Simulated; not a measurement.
# Molecular dynamics of Al2H5ClO2 (part 1 of 3)

- system: Al2H5ClO2
- method: RKS B3LYP/6-31G*

It belongs to a series of runs on one base structure; here: dynamics from the highest image of the converged band. Figures and captions count atoms from 1; the log counts them from 0 in places.

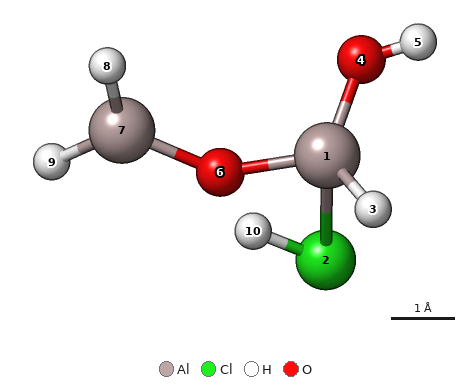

The starting structure (ball-and-stick view, seen at a tilt; atoms are numbered from 1 in the order of the input). Sticks mark near contacts.

Summary

| quantity | value |
| --- | --- |
| outcome | finished |
| mean temperature over the second half | 543 K |
| trajectory | 200 steps, 100 fs |
| ensemble | nve |
| temperature in the input | 300.0 K |
| time step | 0.5 fs |
| potential energy (last step) | −29896.4755 eV |
| mean-field energy (last step) | −29896.4755 eV |
| largest force (length of the vector) (last step) | 5.253 eV/Å |
| hardware | 2 threads of Arm Neoverse V1, 24 GiB of memory available, shared host |
| wall time | 11 min (CPU time 20 min) |
| peak memory | 0.21 GiB |

Notes

So short a trajectory is not equilibrated.

Input
```yaml
crystal:
  periodic: [false, false, false]
  atoms:
    - { symbol: Al, position_ang: [-0.354909, 0.319306, -0.190874] }
    - { symbol: Cl, position_ang: [0.528435, -0.024947, 2.305495] }
    - { symbol: H, position_ang: [0.975764, 0.198909, -1.025247] }
    - { symbol: O, position_ang: [-1.722676, -0.682148, -0.435883] }
    - { symbol: H, position_ang: [-1.642911, -1.522489, -0.903148] }
    - { symbol: O, position_ang: [-0.752842, 1.823021, 0.636333] }
    - { symbol: Al, position_ang: [-1.79363, 3.195878, 0.588458] }
    - { symbol: H, position_ang: [-2.448268, 3.596169, -0.795796] }
    - { symbol: H, position_ang: [-1.989636, 3.98909, 1.942435] }
    - { symbol: H, position_ang: [-0.084927, 1.138711, 1.905528] }
basis:
  gaussian: { orbitals: "6-31G*" }
hamiltonian:
  xc: b3lyp
md:
  timestep: 0.5
  n_steps: 200
  ensemble: nve
  temperature: 300.0
  initial_velocities: maxwell_boltzmann
  seed: 8153
```

Launched with:
```bash
dft run input.yaml --threads 2 --pin off --max-ram 3072MiB --backend cpu --events-out ev --progress --plain --runs-dir out
```

Output
```
Engine: dft, aarch64-unknown-linux-gnu
Functional definition: B3LYP
  parameter a0 = 0.2
  parameter ax = 0.72
  parameter ac = 0.81
  exchange = (1 - a0 - ax)*slater_x + ax*b88_x + a0*exact_x
  correlation = (1 - ac)*vwn_rpa_c + ac*lyp_c
966 factors; integrals over basis functions are off by at most 4.8e-4 eV
mean field evaluation 1: about -29885.1436 eV, gradient 7.9e1 eV
mean field evaluation 2: about -29834.3939 eV, gradient 1.7e2 eV
mean field evaluation 4: about -29895.8187 eV, gradient 1.3e1 eV
mean field evaluation 8: about -29896.1567 eV, gradient 5.9e-1 eV
mean field evaluation 16: about -29896.1576 eV, gradient 2.7e-5 eV
mean field -29896.15759358 eV, -1098.6635272206 hartree, gradient 2.7e-5 eV, S^2 0.000000; 0 other end points of the search recorded, 0 dependent functions left out
the calculation of the forces begins
reference -29896.15791848 eV, -1098.6635391606 hartree; 32, 32 occupied and 65, 65 virtual orbitals, 966 factors
md step     0: t =     0.00 fs  T =   300.0 K  F+E_penalty+E_count = -29896.15759358 eV  E_kin = 0.310224 eV  conserved = -29895.84736958 eV  (26 SCF iters)
these checks for a lower state are left out or cut short: starts, cluster_reference, orbital_swaps, neighbouring_geometries, increment
966 factors; integrals over basis functions are off by at most 4.9e-4 eV
mean field -29896.15058787 eV, -1098.6632697656 hartree, gradient 7.3e-6 eV, S^2 0.000000; 0 other end points of the search recorded, 0 dependent functions left out
the calculation of the forces begins
reference -29896.15091280 eV, -1098.6632817063 hartree; 32, 32 occupied and 65, 65 virtual orbitals, 966 factors
md step     1: t =     0.50 fs  T =   293.4 K  F+E_penalty+E_count = -29896.15058787 eV  E_kin = 0.303398 eV  conserved = -29895.84718958 eV  (30 SCF iters)
[... from here on the SCF iterations and repeated set-up lines of each step are left out, up to the last step ...]
md step     2: t =     1.00 fs  T =   275.8 K  F+E_penalty+E_count = -29896.13205861 eV  E_kin = 0.285218 eV  conserved = -29895.84684064 eV  (30 SCF iters)
md step     3: t =     1.50 fs  T =   252.3 K  F+E_penalty+E_count = -29896.10731577 eV  E_kin = 0.260851 eV  conserved = -29895.84646434 eV  (30 SCF iters)
md step     4: t =     2.00 fs  T =   228.3 K  F+E_penalty+E_count = -29896.08220941 eV  E_kin = 0.236037 eV  conserved = -29895.84617199 eV  (24 SCF iters)
md step     5: t =     2.50 fs  T =   208.2 K  F+E_penalty+E_count = -29896.06132940 eV  E_kin = 0.215301 eV  conserved = -29895.84602825 eV  (24 SCF iters)
md step     6: t =     3.00 fs  T =   194.3 K  F+E_penalty+E_count = -29896.04693964 eV  E_kin = 0.200889 eV  conserved = -29895.84605037 eV  (23 SCF iters)
md step     7: t =     3.50 fs  T =   186.1 K  F+E_penalty+E_count = -29896.03869456 eV  E_kin = 0.192486 eV  conserved = -29895.84620849 eV  (24 SCF iters)
md step     8: t =     4.00 fs  T =   181.5 K  F+E_penalty+E_count = -29896.03414243 eV  E_kin = 0.187719 eV  conserved = -29895.84642374 eV  (30 SCF iters)
md step     9: t =     4.50 fs  T =   177.4 K  F+E_penalty+E_count = -29896.03001452 eV  E_kin = 0.183437 eV  conserved = -29895.84657718 eV  (30 SCF iters)
md step    10: t =     5.00 fs  T =   171.7 K  F+E_penalty+E_count = -29896.02409229 eV  E_kin = 0.177539 eV  conserved = -29895.84655348 eV  (30 SCF iters)
md step    11: t =     5.50 fs  T =   165.0 K  F+E_penalty+E_count = -29896.01692241 eV  E_kin = 0.170598 eV  conserved = -29895.84632397 eV  (30 SCF iters)
md step    12: t =     6.00 fs  T =   160.6 K  F+E_penalty+E_count = -29896.01212697 eV  E_kin = 0.166110 eV  conserved = -29895.84601675 eV  (30 SCF iters)
md step    13: t =     6.50 fs  T =   163.0 K  F+E_penalty+E_count = -29896.01437455 eV  E_kin = 0.168504 eV  conserved = -29895.84587041 eV  (25 SCF iters)
md step    14: t =     7.00 fs  T =   173.8 K  F+E_penalty+E_count = -29896.02581468 eV  E_kin = 0.179764 eV  conserved = -29895.84605057 eV  (24 SCF iters)
md step    15: t =     7.50 fs  T =   190.7 K  F+E_penalty+E_count = -29896.04366343 eV  E_kin = 0.197170 eV  conserved = -29895.84649329 eV  (30 SCF iters)
md step    16: t =     8.00 fs  T =   207.1 K  F+E_penalty+E_count = -29896.06115502 eV  E_kin = 0.214199 eV  conserved = -29895.84695582 eV  (30 SCF iters)
md step    17: t =     8.50 fs  T =   216.5 K  F+E_penalty+E_count = -29896.07114312 eV  E_kin = 0.223929 eV  conserved = -29895.84721433 eV  (30 SCF iters)
md step    18: t =     9.00 fs  T =   215.0 K  F+E_penalty+E_count = -29896.06952316 eV  E_kin = 0.222325 eV  conserved = -29895.84719776 eV  (26 SCF iters)
md step    19: t =     9.50 fs  T =   202.6 K  F+E_penalty+E_count = -29896.05645059 eV  E_kin = 0.209480 eV  conserved = -29895.84697074 eV  (30 SCF iters)
md step    20: t =    10.00 fs  T =   182.6 K  F+E_penalty+E_count = -29896.03544464 eV  E_kin = 0.188792 eV  conserved = -29895.84665254 eV  (30 SCF iters)
md step    21: t =    10.50 fs  T =   159.8 K  F+E_penalty+E_count = -29896.01156272 eV  E_kin = 0.165212 eV  conserved = -29895.84635049 eV  (24 SCF iters)
md step    22: t =    11.00 fs  T =   138.8 K  F+E_penalty+E_count = -29895.98966594 eV  E_kin = 0.143528 eV  conserved = -29895.84613818 eV  (23 SCF iters)
md step    23: t =    11.50 fs  T =   122.9 K  F+E_penalty+E_count = -29895.97319287 eV  E_kin = 0.127138 eV  conserved = -29895.84605519 eV  (23 SCF iters)
md step    24: t =    12.00 fs  T =   113.5 K  F+E_penalty+E_count = -29895.96350690 eV  E_kin = 0.117400 eV  conserved = -29895.84610738 eV  (23 SCF iters)
md step    25: t =    12.50 fs  T =   109.8 K  F+E_penalty+E_count = -29895.95983740 eV  E_kin = 0.113580 eV  conserved = -29895.84625772 eV  (23 SCF iters)
md step    26: t =    13.00 fs  T =   109.8 K  F+E_penalty+E_count = -29895.95991851 eV  E_kin = 0.113496 eV  conserved = -29895.84642274 eV  (29 SCF iters)
md step    27: t =    13.50 fs  T =   111.1 K  F+E_penalty+E_count = -29895.96134200 eV  E_kin = 0.114850 eV  conserved = -29895.84649229 eV  (30 SCF iters)
md step    28: t =    14.00 fs  T =   113.0 K  F+E_penalty+E_count = -29895.96323140 eV  E_kin = 0.116835 eV  conserved = -29895.84639645 eV  (30 SCF iters)
md step    29: t =    14.50 fs  T =   117.0 K  F+E_penalty+E_count = -29895.96719726 eV  E_kin = 0.121007 eV  conserved = -29895.84619007 eV  (30 SCF iters)
md step    30: t =    15.00 fs  T =   126.0 K  F+E_penalty+E_count = -29895.97638444 eV  E_kin = 0.130325 eV  conserved = -29895.84605990 eV  (24 SCF iters)
md step    31: t =    15.50 fs  T =   141.6 K  F+E_penalty+E_count = -29895.99263101 eV  E_kin = 0.146441 eV  conserved = -29895.84619008 eV  (24 SCF iters)
md step    32: t =    16.00 fs  T =   161.7 K  F+E_penalty+E_count = -29896.01378981 eV  E_kin = 0.167212 eV  conserved = -29895.84657798 eV  (24 SCF iters)
md step    33: t =    16.50 fs  T =   180.6 K  F+E_penalty+E_count = -29896.03379284 eV  E_kin = 0.186776 eV  conserved = -29895.84701705 eV  (30 SCF iters)
md step    34: t =    17.00 fs  T =   191.9 K  F+E_penalty+E_count = -29896.04571226 eV  E_kin = 0.198445 eV  conserved = -29895.84726756 eV  (31 SCF iters)
md step    35: t =    17.50 fs  T =   191.6 K  F+E_penalty+E_count = -29896.04539385 eV  E_kin = 0.198169 eV  conserved = -29895.84722490 eV  (31 SCF iters)
md step    36: t =    18.00 fs  T =   180.1 K  F+E_penalty+E_count = -29896.03316792 eV  E_kin = 0.186224 eV  conserved = -29895.84694360 eV  (31 SCF iters)
md step    37: t =    18.50 fs  T =   161.1 K  F+E_penalty+E_count = -29896.01314561 eV  E_kin = 0.166586 eV  conserved = -29895.84655944 eV  (26 SCF iters)
md step    38: t =    19.00 fs  T =   140.2 K  F+E_penalty+E_count = -29895.99118058 eV  E_kin = 0.144974 eV  conserved = -29895.84620657 eV  (24 SCF iters)
md step    39: t =    19.50 fs  T =   122.6 K  F+E_penalty+E_count = -29895.97274784 eV  E_kin = 0.126769 eV  conserved = -29895.84597844 eV  (23 SCF iters)
md step    40: t =    20.00 fs  T =   111.7 K  F+E_penalty+E_count = -29895.96141751 eV  E_kin = 0.115498 eV  conserved = -29895.84591972 eV  (23 SCF iters)
md step    41: t =    20.50 fs  T =   108.4 K  F+E_penalty+E_count = -29895.95811003 eV  E_kin = 0.112082 eV  conserved = -29895.84602812 eV  (23 SCF iters)
md step    42: t =    21.00 fs  T =   111.1 K  F+E_penalty+E_count = -29895.96113646 eV  E_kin = 0.114883 eV  conserved = -29895.84625364 eV  (24 SCF iters)
md step    43: t =    21.50 fs  T =   116.6 K  F+E_penalty+E_count = -29895.96703064 eV  E_kin = 0.120532 eV  conserved = -29895.84649816 eV  (30 SCF iters)
md step    44: t =    22.00 fs  T =   121.4 K  F+E_penalty+E_count = -29895.97213081 eV  E_kin = 0.125497 eV  conserved = -29895.84663397 eV  (30 SCF iters)
md step    45: t =    22.50 fs  T =   123.8 K  F+E_penalty+E_count = -29895.97455339 eV  E_kin = 0.127991 eV  conserved = -29895.84656199 eV  (30 SCF iters)
md step    46: t =    23.00 fs  T =   125.1 K  F+E_penalty+E_count = -29895.97562019 eV  E_kin = 0.129320 eV  conserved = -29895.84629997 eV  (30 SCF iters)
md step    47: t =    23.50 fs  T =   129.0 K  F+E_penalty+E_count = -29895.97945301 eV  E_kin = 0.133429 eV  conserved = -29895.84602407 eV  (24 SCF iters)
md step    48: t =    24.00 fs  T =   139.5 K  F+E_penalty+E_count = -29895.99024564 eV  E_kin = 0.144275 eV  conserved = -29895.84597090 eV  (23 SCF iters)
md step    49: t =    24.50 fs  T =   157.2 K  F+E_penalty+E_count = -29896.00875192 eV  E_kin = 0.162513 eV  conserved = -29895.84623865 eV  (23 SCF iters)
md step    50: t =    25.00 fs  T =   178.1 K  F+E_penalty+E_count = -29896.03086041 eV  E_kin = 0.184171 eV  conserved = -29895.84668943 eV  (23 SCF iters)
md step    51: t =    25.50 fs  T =   195.9 K  F+E_penalty+E_count = -29896.04963215 eV  E_kin = 0.202563 eV  conserved = -29895.84706903 eV  (30 SCF iters)
md step    52: t =    26.00 fs  T =   204.9 K  F+E_penalty+E_count = -29896.05911145 eV  E_kin = 0.211909 eV  conserved = -29895.84720231 eV  (30 SCF iters)
md step    53: t =    26.50 fs  T =   203.1 K  F+E_penalty+E_count = -29896.05706028 eV  E_kin = 0.209984 eV  conserved = -29895.84707645 eV  (30 SCF iters)
md step    54: t =    27.00 fs  T =   192.0 K  F+E_penalty+E_count = -29896.04529859 eV  E_kin = 0.198510 eV  conserved = -29895.84678907 eV  (30 SCF iters)
md step    55: t =    27.50 fs  T =   175.8 K  F+E_penalty+E_count = -29896.02828395 eV  E_kin = 0.181821 eV  conserved = -29895.84646315 eV  (24 SCF iters)
md step    56: t =    28.00 fs  T =   159.5 K  F+E_penalty+E_count = -29896.01118272 eV  E_kin = 0.164986 eV  conserved = -29895.84619716 eV  (24 SCF iters)
md step    57: t =    28.50 fs  T =   147.2 K  F+E_penalty+E_count = -29895.99826049 eV  E_kin = 0.152208 eV  conserved = -29895.84605209 eV  (26 SCF iters)
md step    58: t =    29.00 fs  T =   141.0 K  F+E_penalty+E_count = -29895.99186426 eV  E_kin = 0.145811 eV  conserved = -29895.84605292 eV  (24 SCF iters)
md step    59: t =    29.50 fs  T =   141.0 K  F+E_penalty+E_count = -29895.99201993 eV  E_kin = 0.145834 eV  conserved = -29895.84618593 eV  (24 SCF iters)
md step    60: t =    30.00 fs  T =   145.3 K  F+E_penalty+E_count = -29895.99668948 eV  E_kin = 0.150298 eV  conserved = -29895.84639149 eV  (30 SCF iters)
md step    61: t =    30.50 fs  T =   151.1 K  F+E_penalty+E_count = -29896.00277504 eV  E_kin = 0.156210 eV  conserved = -29895.84656473 eV  (30 SCF iters)
md step    62: t =    31.00 fs  T =   155.9 K  F+E_penalty+E_count = -29896.00777603 eV  E_kin = 0.161183 eV  conserved = -29895.84659342 eV  (30 SCF iters)
md step    63: t =    31.50 fs  T =   159.6 K  F+E_penalty+E_count = -29896.01145224 eV  E_kin = 0.165012 eV  conserved = -29895.84644065 eV  (30 SCF iters)
md step    64: t =    32.00 fs  T =   164.4 K  F+E_penalty+E_count = -29896.01625227 eV  E_kin = 0.170035 eV  conserved = -29895.84621714 eV  (31 SCF iters)
md step    65: t =    32.50 fs  T =   173.5 K  F+E_penalty+E_count = -29896.02553598 eV  E_kin = 0.179397 eV  conserved = -29895.84613895 eV  (24 SCF iters)
md step    66: t =    33.00 fs  T =   187.6 K  F+E_penalty+E_count = -29896.04034401 eV  E_kin = 0.193995 eV  conserved = -29895.84634859 eV  (23 SCF iters)
md step    67: t =    33.50 fs  T =   203.6 K  F+E_penalty+E_count = -29896.05734166 eV  E_kin = 0.210578 eV  conserved = -29895.84676409 eV  (30 SCF iters)
md step    68: t =    34.00 fs  T =   215.6 K  F+E_penalty+E_count = -29896.07004454 eV  E_kin = 0.222904 eV  conserved = -29895.84714065 eV  (30 SCF iters)
md step    69: t =    34.50 fs  T =   217.8 K  F+E_penalty+E_count = -29896.07246355 eV  E_kin = 0.225192 eV  conserved = -29895.84727130 eV  (30 SCF iters)
md step    70: t =    35.00 fs  T =   208.1 K  F+E_penalty+E_count = -29896.06228895 eV  E_kin = 0.215176 eV  conserved = -29895.84711342 eV  (29 SCF iters)
md step    71: t =    35.50 fs  T =   188.5 K  F+E_penalty+E_count = -29896.04167621 eV  E_kin = 0.194912 eV  conserved = -29895.84676469 eV  (29 SCF iters)
md step    72: t =    36.00 fs  T =   163.9 K  F+E_penalty+E_count = -29896.01586002 eV  E_kin = 0.169490 eV  conserved = -29895.84637035 eV  (29 SCF iters)
md step    73: t =    36.50 fs  T =   140.1 K  F+E_penalty+E_count = -29895.99092169 eV  E_kin = 0.144868 eV  conserved = -29895.84605387 eV  (25 SCF iters)
md step    74: t =    37.00 fs  T =   121.8 K  F+E_penalty+E_count = -29895.97180865 eV  E_kin = 0.125918 eV  conserved = -29895.84589085 eV  (24 SCF iters)
md step    75: t =    37.50 fs  T =   111.4 K  F+E_penalty+E_count = -29895.96108351 eV  E_kin = 0.115176 eV  conserved = -29895.84590711 eV  (24 SCF iters)
md step    76: t =    38.00 fs  T =   108.7 K  F+E_penalty+E_count = -29895.95848980 eV  E_kin = 0.112410 eV  conserved = -29895.84608013 eV  (26 SCF iters)
md step    77: t =    38.50 fs  T =   111.2 K  F+E_penalty+E_count = -29895.96133199 eV  E_kin = 0.114995 eV  conserved = -29895.84633696 eV  (29 SCF iters)
md step    78: t =    39.00 fs  T =   115.2 K  F+E_penalty+E_count = -29895.96567655 eV  E_kin = 0.119118 eV  conserved = -29895.84655872 eV  (30 SCF iters)
md step    79: t =    39.50 fs  T =   117.6 K  F+E_penalty+E_count = -29895.96823390 eV  E_kin = 0.121618 eV  conserved = -29895.84661630 eV  (30 SCF iters)
md step    80: t =    40.00 fs  T =   117.8 K  F+E_penalty+E_count = -29895.96830855 eV  E_kin = 0.121859 eV  conserved = -29895.84644917 eV  (29 SCF iters)
md step    81: t =    40.50 fs  T =   118.4 K  F+E_penalty+E_count = -29895.96860298 eV  E_kin = 0.122454 eV  conserved = -29895.84614935 eV  (30 SCF iters)
md step    82: t =    41.00 fs  T =   123.6 K  F+E_penalty+E_count = -29895.97370903 eV  E_kin = 0.127761 eV  conserved = -29895.84594832 eV  (24 SCF iters)
md step    83: t =    41.50 fs  T =   135.9 K  F+E_penalty+E_count = -29895.98662193 eV  E_kin = 0.140572 eV  conserved = -29895.84604987 eV  (23 SCF iters)
md step    84: t =    42.00 fs  T =   154.1 K  F+E_penalty+E_count = -29896.00575974 eV  E_kin = 0.159318 eV  conserved = -29895.84644195 eV  (24 SCF iters)
md step    85: t =    42.50 fs  T =   172.4 K  F+E_penalty+E_count = -29896.02515862 eV  E_kin = 0.178259 eV  conserved = -29895.84689921 eV  (30 SCF iters)
md step    86: t =    43.00 fs  T =   184.3 K  F+E_penalty+E_count = -29896.03780098 eV  E_kin = 0.190626 eV  conserved = -29895.84717476 eV  (30 SCF iters)
```
